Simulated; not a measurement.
**Molecular dynamics, with input and output: HfNH$_{2}$Cl$_{3}$ (part 1 of 3)**

System: HfNH$_{2}$Cl$_{3}$.
Method: RKS PBE-D4/def2-SVP.

It belongs to a series of runs on one base structure; here: dynamics from the last frame of an earlier run. Figures and captions count atoms from 1; the log counts them from 0 in places.

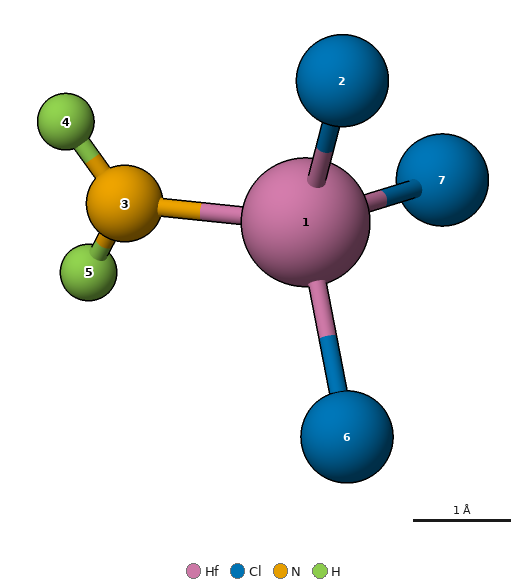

*The input geometry (ball-and-stick view, seen at a tilt; atoms are numbered from 1 in the order of the input). Sticks mark near contacts.*

## The input
```yaml
crystal:
  periodic: [false, false, false]
  atoms:
    - { symbol: Hf, position_ang: [-0.23817, -0.118006, 0.156244] }
    - { symbol: Cl, position_ang: [-0.644538, 0.213465, 2.363117] }
    - { symbol: "N", position_ang: [1.615633, -0.765028, -0.044744] }
    - { symbol: H, position_ang: [2.19117, -1.330376, 0.62092] }
    - { symbol: H, position_ang: [2.005079, -0.821146, -1.017987] }
    - { symbol: Cl, position_ang: [-0.5626, 1.830151, -1.122013] }
    - { symbol: Cl, position_ang: [-1.711186, -1.707746, -0.71692] }
basis:
  gaussian: { orbitals: def2-SVP }
hamiltonian:
  xc: pbe
  dispersion: d4
md:
  timestep: 0.5
  n_steps: 250
  ensemble: nvt_langevin
  temperature: 500.0
  initial_velocities: maxwell_boltzmann
  seed: 272648
  friction: 0.02
```

Command:
```bash
dft run input.yaml --threads 4 --pin off --max-ram 5120MiB --backend cpu --events-out ev --progress --plain --runs-dir out
```

## The program's output
```
Engine: dft, x86_64-unknown-linux-gnu
Functional definition: PBE
  parameter kappa = 0.804
  parameter beta = 0.06672455060314922
  exchange = pbe_x(kappa = kappa, mu = beta*pi^2/3)
  correlation = pbe_c(beta = beta)
1187 factors; their error is unknown
mean field evaluation 1: about -40366.5065 eV, gradient 6.6e1 eV
mean field evaluation 2: about -40305.6964 eV, gradient 1.5e2 eV
mean field evaluation 4: about -40374.9140 eV, gradient 1.5e1 eV
mean field evaluation 8: about -40375.5608 eV, gradient 1.2e-1 eV
mean field evaluation 16: about -40375.4636 eV, gradient 2.0e-3 eV
mean field -40375.46355269 eV, -1483.7709180892 hartree, gradient 3.2e-5 eV, S^2 0.000000; 0 other end points of the search recorded, 0 dependent functions left out
the calculation of the forces begins
reference -40375.46363112 eV, -1483.7709209715 hartree; 36, 36 occupied and 74, 74 virtual orbitals, 1187 factors
md step     0: t =     0.00 fs  T =   428.6 K  F+E_penalty+E_count = -40375.67497193 eV  E_kin = 0.387780 eV  (29 SCF iters)
these checks for a lower state are left out or cut short: starts, cluster_reference, orbital_swaps, neighbouring_geometries, increment
1187 factors; their error is unknown
mean field -40375.47133153 eV, -1483.7712039562 hartree, gradient 1.1e-5 eV, S^2 0.000000; 0 other end points of the search recorded, 0 dependent functions left out
the calculation of the forces begins
reference -40375.47140995 eV, -1483.7712068381 hartree; 36, 36 occupied and 74, 74 virtual orbitals, 1187 factors
md step     1: t =     0.50 fs  T =   427.8 K  F+E_penalty+E_count = -40375.68280368 eV  E_kin = 0.387056 eV  (30 SCF iters, 3 dispersion substeps)
[... from here on the SCF iterations and repeated set-up lines of each step are left out, up to the last step ...]
md step     2: t =     1.00 fs  T =   490.1 K  F+E_penalty+E_count = -40375.69158180 eV  E_kin = 0.443418 eV  (31 SCF iters, 3 dispersion substeps)
md step     3: t =     1.50 fs  T =   498.1 K  F+E_penalty+E_count = -40375.70054441 eV  E_kin = 0.450702 eV  (31 SCF iters, 3 dispersion substeps)
md step     4: t =     2.00 fs  T =   510.8 K  F+E_penalty+E_count = -40375.70986829 eV  E_kin = 0.462144 eV  (31 SCF iters, 3 dispersion substeps)
md step     5: t =     2.50 fs  T =   563.0 K  F+E_penalty+E_count = -40375.71837211 eV  E_kin = 0.509458 eV  (31 SCF iters, 3 dispersion substeps)
md step     6: t =     3.00 fs  T =   622.4 K  F+E_penalty+E_count = -40375.72458015 eV  E_kin = 0.563170 eV  (31 SCF iters, 3 dispersion substeps)
md step     7: t =     3.50 fs  T =   619.4 K  F+E_penalty+E_count = -40375.72771550 eV  E_kin = 0.560481 eV  (31 SCF iters, 3 dispersion substeps)
md step     8: t =     4.00 fs  T =   687.1 K  F+E_penalty+E_count = -40375.72765073 eV  E_kin = 0.621701 eV  (31 SCF iters, 3 dispersion substeps)
md step     9: t =     4.50 fs  T =   688.2 K  F+E_penalty+E_count = -40375.72410663 eV  E_kin = 0.622713 eV  (31 SCF iters, 3 dispersion substeps)
md step    10: t =     5.00 fs  T =   677.5 K  F+E_penalty+E_count = -40375.71760151 eV  E_kin = 0.613046 eV  (30 SCF iters, 3 dispersion substeps)
md step    11: t =     5.50 fs  T =   609.5 K  F+E_penalty+E_count = -40375.70953687 eV  E_kin = 0.551468 eV  (31 SCF iters, 3 dispersion substeps)
md step    12: t =     6.00 fs  T =   603.1 K  F+E_penalty+E_count = -40375.70087550 eV  E_kin = 0.545735 eV  (31 SCF iters, 3 dispersion substeps)
md step    13: t =     6.50 fs  T =   570.4 K  F+E_penalty+E_count = -40375.69066107 eV  E_kin = 0.516140 eV  (31 SCF iters, 3 dispersion substeps)
md step    14: t =     7.00 fs  T =   610.0 K  F+E_penalty+E_count = -40375.67926029 eV  E_kin = 0.551925 eV  (31 SCF iters, 3 dispersion substeps)
md step    15: t =     7.50 fs  T =   656.8 K  F+E_penalty+E_count = -40375.66539192 eV  E_kin = 0.594312 eV  (31 SCF iters, 3 dispersion substeps)
md step    16: t =     8.00 fs  T =   763.8 K  F+E_penalty+E_count = -40375.64908770 eV  E_kin = 0.691100 eV  (31 SCF iters, 3 dispersion substeps)
md step    17: t =     8.50 fs  T =   834.4 K  F+E_penalty+E_count = -40375.63059671 eV  E_kin = 0.755020 eV  (31 SCF iters, 3 dispersion substeps)
md step    18: t =     9.00 fs  T =   844.2 K  F+E_penalty+E_count = -40375.61047340 eV  E_kin = 0.763875 eV  (50 SCF iters, 3 dispersion substeps)
md step    19: t =     9.50 fs  T =   779.1 K  F+E_penalty+E_count = -40375.58964871 eV  E_kin = 0.704916 eV  (32 SCF iters, 3 dispersion substeps)
md step    20: t =    10.00 fs  T =   765.5 K  F+E_penalty+E_count = -40375.56837280 eV  E_kin = 0.692657 eV  (31 SCF iters, 3 dispersion substeps)
md step    21: t =    10.50 fs  T =   735.4 K  F+E_penalty+E_count = -40375.54942885 eV  E_kin = 0.665446 eV  (30 SCF iters, 3 dispersion substeps)
md step    22: t =    11.00 fs  T =   753.9 K  F+E_penalty+E_count = -40375.53340493 eV  E_kin = 0.682101 eV  (31 SCF iters, 3 dispersion substeps)
md step    23: t =    11.50 fs  T =   725.1 K  F+E_penalty+E_count = -40375.51938274 eV  E_kin = 0.656058 eV  (31 SCF iters, 3 dispersion substeps)
md step    24: t =    12.00 fs  T =   648.3 K  F+E_penalty+E_count = -40375.50795825 eV  E_kin = 0.586572 eV  (31 SCF iters, 3 dispersion substeps)
md step    25: t =    12.50 fs  T =   608.4 K  F+E_penalty+E_count = -40375.49658235 eV  E_kin = 0.550502 eV  (31 SCF iters, 3 dispersion substeps)
md step    26: t =    13.00 fs  T =   611.2 K  F+E_penalty+E_count = -40375.48314965 eV  E_kin = 0.552993 eV  (31 SCF iters, 3 dispersion substeps)
md step    27: t =    13.50 fs  T =   630.7 K  F+E_penalty+E_count = -40375.46733195 eV  E_kin = 0.570648 eV  (31 SCF iters, 3 dispersion substeps)
md step    28: t =    14.00 fs  T =   624.3 K  F+E_penalty+E_count = -40375.44898264 eV  E_kin = 0.564891 eV  (31 SCF iters, 3 dispersion substeps)
md step    29: t =    14.50 fs  T =   581.9 K  F+E_penalty+E_count = -40375.42874799 eV  E_kin = 0.526512 eV  (31 SCF iters, 3 dispersion substeps)
md step    30: t =    15.00 fs  T =   573.4 K  F+E_penalty+E_count = -40375.40729782 eV  E_kin = 0.518821 eV  (31 SCF iters, 3 dispersion substeps)
md step    31: t =    15.50 fs  T =   583.4 K  F+E_penalty+E_count = -40375.38655369 eV  E_kin = 0.527897 eV  (31 SCF iters, 3 dispersion substeps)
md step    32: t =    16.00 fs  T =   540.6 K  F+E_penalty+E_count = -40375.36813898 eV  E_kin = 0.489144 eV  (31 SCF iters, 3 dispersion substeps)
md step    33: t =    16.50 fs  T =   539.6 K  F+E_penalty+E_count = -40375.35288122 eV  E_kin = 0.488229 eV  (31 SCF iters, 3 dispersion substeps)
md step    34: t =    17.00 fs  T =   484.7 K  F+E_penalty+E_count = -40375.33976535 eV  E_kin = 0.438590 eV  (31 SCF iters, 3 dispersion substeps)
md step    35: t =    17.50 fs  T =   504.1 K  F+E_penalty+E_count = -40375.32536540 eV  E_kin = 0.456091 eV  (31 SCF iters, 3 dispersion substeps)
md step    36: t =    18.00 fs  T =   486.6 K  F+E_penalty+E_count = -40375.30965152 eV  E_kin = 0.440300 eV  (31 SCF iters, 3 dispersion substeps)
md step    37: t =    18.50 fs  T =   431.7 K  F+E_penalty+E_count = -40375.29527575 eV  E_kin = 0.390614 eV  (31 SCF iters, 3 dispersion substeps)
md step    38: t =    19.00 fs  T =   399.0 K  F+E_penalty+E_count = -40375.28284763 eV  E_kin = 0.361009 eV  (31 SCF iters, 3 dispersion substeps)
md step    39: t =    19.50 fs  T =   387.2 K  F+E_penalty+E_count = -40375.27134418 eV  E_kin = 0.350322 eV  (31 SCF iters, 3 dispersion substeps)
md step    40: t =    20.00 fs  T =   365.9 K  F+E_penalty+E_count = -40375.26405457 eV  E_kin = 0.331068 eV  (30 SCF iters, 3 dispersion substeps)
md step    41: t =    20.50 fs  T =   362.3 K  F+E_penalty+E_count = -40375.26412587 eV  E_kin = 0.327785 eV  (31 SCF iters, 3 dispersion substeps)
md step    42: t =    21.00 fs  T =   315.8 K  F+E_penalty+E_count = -40375.26773499 eV  E_kin = 0.285737 eV  (31 SCF iters, 3 dispersion substeps)
md step    43: t =    21.50 fs  T =   358.4 K  F+E_penalty+E_count = -40375.27102461 eV  E_kin = 0.324308 eV  (31 SCF iters, 3 dispersion substeps)
md step    44: t =    22.00 fs  T =   358.5 K  F+E_penalty+E_count = -40375.27094907 eV  E_kin = 0.324390 eV  (31 SCF iters, 3 dispersion substeps)
md step    45: t =    22.50 fs  T =   336.9 K  F+E_penalty+E_count = -40375.26849606 eV  E_kin = 0.304841 eV  (31 SCF iters, 3 dispersion substeps)
md step    46: t =    23.00 fs  T =   343.0 K  F+E_penalty+E_count = -40375.26688475 eV  E_kin = 0.310386 eV  (31 SCF iters, 3 dispersion substeps)
md step    47: t =    23.50 fs  T =   386.7 K  F+E_penalty+E_count = -40375.26828390 eV  E_kin = 0.349935 eV  (31 SCF iters, 3 dispersion substeps)
md step    48: t =    24.00 fs  T =   387.8 K  F+E_penalty+E_count = -40375.27483469 eV  E_kin = 0.350901 eV  (31 SCF iters, 3 dispersion substeps)
md step    49: t =    24.50 fs  T =   405.8 K  F+E_penalty+E_count = -40375.29004533 eV  E_kin = 0.367164 eV  (30 SCF iters, 3 dispersion substeps)
md step    50: t =    25.00 fs  T =   413.2 K  F+E_penalty+E_count = -40375.31123735 eV  E_kin = 0.373881 eV  (31 SCF iters, 3 dispersion substeps)
md step    51: t =    25.50 fs  T =   417.5 K  F+E_penalty+E_count = -40375.33385838 eV  E_kin = 0.377783 eV  (50 SCF iters, 3 dispersion substeps)
md step    52: t =    26.00 fs  T =   428.7 K  F+E_penalty+E_count = -40375.35372261 eV  E_kin = 0.387935 eV  (31 SCF iters, 3 dispersion substeps)
md step    53: t =    26.50 fs  T =   407.2 K  F+E_penalty+E_count = -40375.36893772 eV  E_kin = 0.368433 eV  (30 SCF iters, 3 dispersion substeps)
md step    54: t =    27.00 fs  T =   458.2 K  F+E_penalty+E_count = -40375.38028679 eV  E_kin = 0.414559 eV  (31 SCF iters, 3 dispersion substeps)
md step    55: t =    27.50 fs  T =   444.7 K  F+E_penalty+E_count = -40375.38775872 eV  E_kin = 0.402414 eV  (31 SCF iters, 3 dispersion substeps)
md step    56: t =    28.00 fs  T =   486.8 K  F+E_penalty+E_count = -40375.39597692 eV  E_kin = 0.440503 eV  (31 SCF iters, 3 dispersion substeps)
md step    57: t =    28.50 fs  T =   485.7 K  F+E_penalty+E_count = -40375.40927321 eV  E_kin = 0.439448 eV  (31 SCF iters, 3 dispersion substeps)
md step    58: t =    29.00 fs  T =   497.7 K  F+E_penalty+E_count = -40375.42744322 eV  E_kin = 0.450374 eV  (31 SCF iters, 3 dispersion substeps)
md step    59: t =    29.50 fs  T =   507.8 K  F+E_penalty+E_count = -40375.45138638 eV  E_kin = 0.459436 eV  (31 SCF iters, 3 dispersion substeps)
md step    60: t =    30.00 fs  T =   469.2 K  F+E_penalty+E_count = -40375.47523433 eV  E_kin = 0.424541 eV  (31 SCF iters, 3 dispersion substeps)
md step    61: t =    30.50 fs  T =   496.9 K  F+E_penalty+E_count = -40375.49499145 eV  E_kin = 0.449618 eV  (31 SCF iters, 3 dispersion substeps)
md step    62: t =    31.00 fs  T =   452.0 K  F+E_penalty+E_count = -40375.51123282 eV  E_kin = 0.408966 eV  (31 SCF iters, 3 dispersion substeps)
md step    63: t =    31.50 fs  T =   491.9 K  F+E_penalty+E_count = -40375.52449583 eV  E_kin = 0.445093 eV  (31 SCF iters, 3 dispersion substeps)
md step    64: t =    32.00 fs  T =   557.7 K  F+E_penalty+E_count = -40375.53476049 eV  E_kin = 0.504647 eV  (31 SCF iters, 3 dispersion substeps)
md step    65: t =    32.50 fs  T =   587.1 K  F+E_penalty+E_count = -40375.54297888 eV  E_kin = 0.531265 eV  (31 SCF iters, 3 dispersion substeps)
md step    66: t =    33.00 fs  T =   532.7 K  F+E_penalty+E_count = -40375.55193639 eV  E_kin = 0.482025 eV  (31 SCF iters, 3 dispersion substeps)
md step    67: t =    33.50 fs  T =   532.7 K  F+E_penalty+E_count = -40375.56585477 eV  E_kin = 0.482033 eV  (31 SCF iters, 3 dispersion substeps)
md step    68: t =    34.00 fs  T =   555.7 K  F+E_penalty+E_count = -40375.58467193 eV  E_kin = 0.502850 eV  (31 SCF iters, 3 dispersion substeps)
md step    69: t =    34.50 fs  T =   532.3 K  F+E_penalty+E_count = -40375.60534250 eV  E_kin = 0.481592 eV  (31 SCF iters, 3 dispersion substeps)
md step    70: t =    35.00 fs  T =   563.7 K  F+E_penalty+E_count = -40375.62472046 eV  E_kin = 0.510052 eV  (31 SCF iters, 3 dispersion substeps)
md step    71: t =    35.50 fs  T =   562.1 K  F+E_penalty+E_count = -40375.63881370 eV  E_kin = 0.508625 eV  (31 SCF iters, 3 dispersion substeps)
md step    72: t =    36.00 fs  T =   562.0 K  F+E_penalty+E_count = -40375.64813891 eV  E_kin = 0.508484 eV  (31 SCF iters, 3 dispersion substeps)
md step    73: t =    36.50 fs  T =   527.0 K  F+E_penalty+E_count = -40375.65390881 eV  E_kin = 0.476871 eV  (31 SCF iters, 3 dispersion substeps)
md step    74: t =    37.00 fs  T =   518.6 K  F+E_penalty+E_count = -40375.65723590 eV  E_kin = 0.469198 eV  (31 SCF iters, 3 dispersion substeps)
md step    75: t =    37.50 fs  T =   580.1 K  F+E_penalty+E_count = -40375.65715875 eV  E_kin = 0.524906 eV  (31 SCF iters, 3 dispersion substeps)
md step    76: t =    38.00 fs  T =   568.8 K  F+E_penalty+E_count = -40375.65637070 eV  E_kin = 0.514680 eV  (31 SCF iters, 3 dispersion substeps)
md step    77: t =    38.50 fs  T =   578.2 K  F+E_penalty+E_count = -40375.65672783 eV  E_kin = 0.523136 eV  (31 SCF iters, 3 dispersion substeps)
md step    78: t =    39.00 fs  T =   564.1 K  F+E_penalty+E_count = -40375.65845296 eV  E_kin = 0.510406 eV  (30 SCF iters, 3 dispersion substeps)
md step    79: t =    39.50 fs  T =   573.2 K  F+E_penalty+E_count = -40375.66379506 eV  E_kin = 0.518664 eV  (31 SCF iters, 3 dispersion substeps)
md step    80: t =    40.00 fs  T =   533.8 K  F+E_penalty+E_count = -40375.67139699 eV  E_kin = 0.482966 eV  (31 SCF iters, 3 dispersion substeps)
md step    81: t =    40.50 fs  T =   516.6 K  F+E_penalty+E_count = -40375.67945827 eV  E_kin = 0.467419 eV  (31 SCF iters, 3 dispersion substeps)
md step    82: t =    41.00 fs  T =   493.1 K  F+E_penalty+E_count = -40375.68609312 eV  E_kin = 0.446161 eV  (31 SCF iters, 3 dispersion substeps)
md step    83: t =    41.50 fs  T =   496.9 K  F+E_penalty+E_count = -40375.68885832 eV  E_kin = 0.449622 eV  (31 SCF iters, 3 dispersion substeps)
md step    84: t =    42.00 fs  T =   502.7 K  F+E_penalty+E_count = -40375.68732319 eV  E_kin = 0.454866 eV  (50 SCF iters, 3 dispersion substeps)
md step    85: t =    42.50 fs  T =   493.8 K  F+E_penalty+E_count = -40375.68066551 eV  E_kin = 0.446779 eV  (31 SCF iters, 3 dispersion substeps)
md step    86: t =    43.00 fs  T =   463.2 K  F+E_penalty+E_count = -40375.66919820 eV  E_kin = 0.419116 eV  (31 SCF iters, 3 dispersion substeps)
md step    87: t =    43.50 fs  T =   461.7 K  F+E_penalty+E_count = -40375.65710034 eV  E_kin = 0.417723 eV  (31 SCF iters, 3 dispersion substeps)
md step    88: t =    44.00 fs  T =   399.2 K  F+E_penalty+E_count = -40375.64688649 eV  E_kin = 0.361213 eV  (31 SCF iters, 3 dispersion substeps)
md step    89: t =    44.50 fs  T =   377.8 K  F+E_penalty+E_count = -40375.64604497 eV  E_kin = 0.341836 eV  (31 SCF iters, 3 dispersion substeps)
md step    90: t =    45.00 fs  T =   410.8 K  F+E_penalty+E_count = -40375.65277192 eV  E_kin = 0.371700 eV  (31 SCF iters, 3 dispersion substeps)
md step    91: t =    45.50 fs  T =   403.2 K  F+E_penalty+E_count = -40375.65728881 eV  E_kin = 0.364865 eV  (31 SCF iters, 3 dispersion substeps)
md step    92: t =    46.00 fs  T =   404.8 K  F+E_penalty+E_count = -40375.65572191 eV  E_kin = 0.366234 eV  (31 SCF iters, 3 dispersion substeps)
md step    93: t =    46.50 fs  T =   346.2 K  F+E_penalty+E_count = -40375.64803103 eV  E_kin = 0.313224 eV  (31 SCF iters, 3 dispersion substeps)
md step    94: t =    47.00 fs  T =   303.6 K  F+E_penalty+E_count = -40375.63685066 eV  E_kin = 0.274724 eV  (31 SCF iters, 3 dispersion substeps)
md step    95: t =    47.50 fs  T =   307.7 K  F+E_penalty+E_count = -40375.62411682 eV  E_kin = 0.278370 eV  (31 SCF iters, 3 dispersion substeps)
md step    96: t =    48.00 fs  T =   284.4 K  F+E_penalty+E_count = -40375.61130809 eV  E_kin = 0.257299 eV  (31 SCF iters, 3 dispersion substeps)
md step    97: t =    48.50 fs  T =   265.4 K  F+E_penalty+E_count = -40375.59858439 eV  E_kin = 0.240184 eV  (31 SCF iters, 3 dispersion substeps)
md step    98: t =    49.00 fs  T =   267.7 K  F+E_penalty+E_count = -40375.58524494 eV  E_kin = 0.242247 eV  (31 SCF iters, 3 dispersion substeps)
md step    99: t =    49.50 fs  T =   232.3 K  F+E_penalty+E_count = -40375.57450868 eV  E_kin = 0.210183 eV  (31 SCF iters, 3 dispersion substeps)
md step   100: t =    50.00 fs  T =   231.5 K  F+E_penalty+E_count = -40375.56996599 eV  E_kin = 0.209436 eV  (31 SCF iters, 3 dispersion substeps)
md step   101: t =    50.50 fs  T =   221.9 K  F+E_penalty+E_count = -40375.57232233 eV  E_kin = 0.200753 eV  (31 SCF iters, 3 dispersion substeps)
md step   102: t =    51.00 fs  T =   233.1 K  F+E_penalty+E_count = -40375.57817767 eV  E_kin = 0.210931 eV  (31 SCF iters, 3 dispersion substeps)
md step   103: t =    51.50 fs  T =   240.0 K  F+E_penalty+E_count = -40375.58107076 eV  E_kin = 0.217195 eV  (31 SCF iters, 3 dispersion substeps)
md step   104: t =    52.00 fs  T =   279.6 K  F+E_penalty+E_count = -40375.57912671 eV  E_kin = 0.252954 eV  (31 SCF iters, 3 dispersion substeps)
md step   105: t =    52.50 fs  T =   283.7 K  F+E_penalty+E_count = -40375.57105930 eV  E_kin = 0.256669 eV  (31 SCF iters, 3 dispersion substeps)
md step   106: t =    53.00 fs  T =   278.4 K  F+E_penalty+E_count = -40375.55736433 eV  E_kin = 0.251945 eV  (31 SCF iters, 3 dispersion substeps)
md step   107: t =    53.50 fs  T =   248.8 K  F+E_penalty+E_count = -40375.54126750 eV  E_kin = 0.225097 eV  (31 SCF iters, 3 dispersion substeps)
md step   108: t =    54.00 fs  T =   231.3 K  F+E_penalty+E_count = -40375.52782561 eV  E_kin = 0.209288 eV  (30 SCF iters, 3 dispersion substeps)
md step   109: t =    54.50 fs  T =   230.7 K  F+E_penalty+E_count = -40375.51810766 eV  E_kin = 0.208772 eV  (30 SCF iters, 3 dispersion substeps)
md step   110: t =    55.00 fs  T =   218.3 K  F+E_penalty+E_count = -40375.51332136 eV  E_kin = 0.197520 eV  (31 SCF iters, 3 dispersion substeps)
md step   111: t =    55.50 fs  T =   213.1 K  F+E_penalty+E_count = -40375.51306527 eV  E_kin = 0.192856 eV  (31 SCF iters, 3 dispersion substeps)
md step   112: t =    56.00 fs  T =   201.5 K  F+E_penalty+E_count = -40375.51361696 eV  E_kin = 0.182278 eV  (31 SCF iters, 3 dispersion substeps)
md step   113: t =    56.50 fs  T =   213.0 K  F+E_penalty+E_count = -40375.51165584 eV  E_kin = 0.192770 eV  (31 SCF iters, 3 dispersion substeps)
md step   114: t =    57.00 fs  T =   186.4 K  F+E_penalty+E_count = -40375.50454539 eV  E_kin = 0.168695 eV  (31 SCF iters, 3 dispersion substeps)
md step   115: t =    57.50 fs  T =   176.2 K  F+E_penalty+E_count = -40375.49365215 eV  E_kin = 0.159428 eV  (31 SCF iters, 3 dispersion substeps)
md step   116: t =    58.00 fs  T =   144.1 K  F+E_penalty+E_count = -40375.48317522 eV  E_kin = 0.130383 eV  (31 SCF iters, 3 dispersion substeps)
md step   117: t =    58.50 fs  T =   126.2 K  F+E_penalty+E_count = -40375.47724572 eV  E_kin = 0.114171 eV  (50 SCF iters, 3 dispersion substeps)
md step   118: t =    59.00 fs  T =   111.7 K  F+E_penalty+E_count = -40375.47786140 eV  E_kin = 0.101066 eV  (31 SCF iters, 3 dispersion substeps)
md step   119: t =    59.50 fs  T =   122.2 K  F+E_penalty+E_count = -40375.48490474 eV  E_kin = 0.110527 eV  (31 SCF iters, 3 dispersion substeps)
md step   120: t =    60.00 fs  T =   170.0 K  F+E_penalty+E_count = -40375.49512128 eV  E_kin = 0.153812 eV  (31 SCF iters, 3 dispersion substeps)
md step   121: t =    60.50 fs  T =   226.4 K  F+E_penalty+E_count = -40375.50385786 eV  E_kin = 0.204817 eV  (31 SCF iters, 3 dispersion substeps)
md step   122: t =    61.00 fs  T =   232.3 K  F+E_penalty+E_count = -40375.51059026 eV  E_kin = 0.210232 eV  (31 SCF iters, 3 dispersion substeps)
md step   123: t =    61.50 fs  T =   257.4 K  F+E_penalty+E_count = -40375.51604902 eV  E_kin = 0.232896 eV  (31 SCF iters, 3 dispersion substeps)
md step   124: t =    62.00 fs  T =   304.3 K  F+E_penalty+E_count = -40375.52117725 eV  E_kin = 0.275316 eV  (31 SCF iters, 3 dispersion substeps)
md step   125: t =    62.50 fs  T =   282.7 K  F+E_penalty+E_count = -40375.52636623 eV  E_kin = 0.255753 eV  (30 SCF iters, 3 dispersion substeps)
```

A run of the PBE-D4/def2-SVP dynamics calculation behind this (7 atoms in its input) needed 3 min of wall time on 4 threads of Intel Xeon 6975P-C (Granite Rapids), with a peak memory of 0.25 GiB. The host was shared, so the time is rough. The program was a development build.
